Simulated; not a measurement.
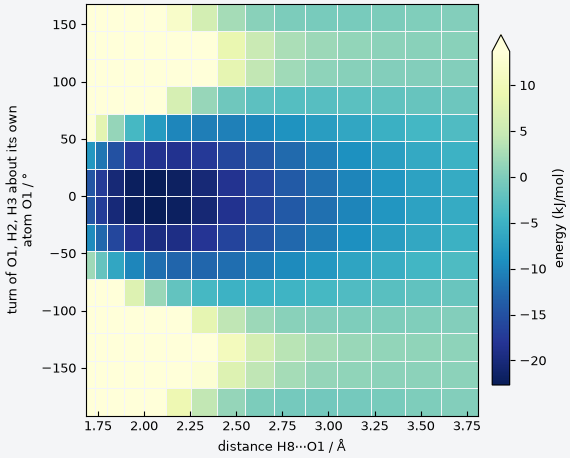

Energy landscape of the pair H₂O···CHCl₃. The turn is about an axis along (−0.90, −0.43, 0.06) in the frame of the relaxed pair, normal to the line between the partners. The first coordinate is: distance H8···O1; the second: turn of O1, H2, H3 about its own atom O1. Grid: 15 × 15 points. Points are written as (first, second). Energies are in kJ/mol, from the two partners far apart, frozen as in the relaxed pair, each in its own basis (no counterpoise correction). Energies and slopes of some neighbouring points disagree (a jump in structure or state, or too coarse a mesh). The calculation used an electronic-structure code, RKS PBE-D4/def2-SVPD.

In the figure: one coloured cell a grid point, one colour for all values above the top of the scale. 

Question: What does the map say about the system?

Answer: The lowest grid point is at (2.056 Å, −12°), −23 kJ/mol from the two partners far apart, frozen as in the relaxed pair, each in its own basis (no counterpoise correction). Some other grid points that lie below all their computed neighbours, which need not make them true minima: (2.959 Å, −180°) (22 kJ/mol higher). The highest grid point, (1.710 Å, −132°), lies 235 kJ/mol above the lowest.

The values on the grid:

```csv
"second ↓, first →",1.710,1.760,1.841,1.942,2.056,2.183,2.321,2.468,2.624,2.788,2.959,3.137,3.322,3.513,3.710
156,82,68,50,33,21,12,6,2,1,0,0,0,0,0,0
132,180,146,105,70,44,27,15,9,5,3,2,1,1,1,1
108,184,149,107,70,44,26,15,8,4,2,1,0,0,0,0
84,70,57,40,25,14,6,2,−1,−2,−3,−3,−3,−2,−2,−1
60,13,8,1,−4,−8,−10,−11,−11,−10,−9,−8,−6,−5,−4,−3
36,−8,−11,−15,−17,−19,−18,−18,−16,−14,−12,−11,−9,−7,−6,−5
12,−15,−17,−20,−22,−23,−22,−20,−18,−16,−14,−12,−10,−8,−7,−6
−12,−14,−17,−20,−22,−23,−22,−20,−18,−16,−14,−12,−10,−8,−7,−6
−36,−10,−13,−16,−19,−19,−19,−18,−16,−15,−13,−11,−9,−8,−6,−5
−60,2,−2,−6,−10,−12,−13,−13,−12,−11,−10,−8,−7,−6,−4,−4
−84,31,24,15,7,2,−2,−4,−5,−5,−5,−4,−3,−3,−2,−2
−108,101,84,61,41,26,15,8,4,2,1,0,0,0,0,0
−132,212,171,121,80,50,30,18,10,6,4,2,2,1,1,1
−156,142,117,85,57,37,22,13,7,4,2,1,1,1,1,1
−180,70,58,42,28,17,9,4,1,0,−1,−1,−1,0,0,0
```

Each point was launched as `dft run input.yaml --threads 1 --pin off --max-ram 2560MiB --backend cpu --events-out ev --progress --plain --runs-dir out`. The whole map (225 points run) took 40 min on 1 thread of Arm Neoverse N1 (shared host).
